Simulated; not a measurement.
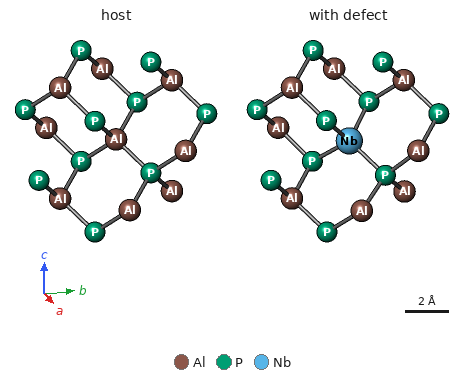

Left: perfect AlP. Right: the same region with one point defect, after relaxing the atoms in a supercell of 64 sites. A ball-and-stick model of the atoms within 4.6 Å of one point, in a slice 4.2 Å thick across the line of sight, seen slightly off an axis.

Level of theory: DFT, PBEsol, PAW, plane waves. (plane-wave cutoff 420 eV; k-point mesh 1 × 1 × 1; mesh shifted by (0.25, 0.25, 0.25); collinear spin) Fermi-Dirac smearing of 0.01 eV. A uniform background neutralises the charged cell. The axes drawn are those of the host's conventional cell.

What kind of defect was made?

Answer. An aluminium atom is replaced by niobium.

The charge state of the cell is −1.

What does the relaxation do around it?

Answer. In the host the Al atom has 4 P at 2.37 Å; the Nb atom ends with 4 P at 2.44 Å. Of the host's atoms, a phosphorus atom moves furthest from its site, by 0.17 Å. The Nb atom itself moves 0.10 Å from where it was put. The cell's net moment is 3.00 μB.

Limits of the set-up: the cell is charged, on a uniform background, and energies carry no finite-size correction.

Time and hardware: the PBEsol relaxation behind this (64 atoms in its input) took 13 s on one NVIDIA GB300 GPU, with 8 threads of Arm Neoverse V2. The command was `dft run in.yaml --threads 8 --pin off --max-ram 118750MiB --runs-dir r --events-out ev --progress --plain --backend cuda --devices 0,`. The machine was shared with other jobs. The program was a development build.
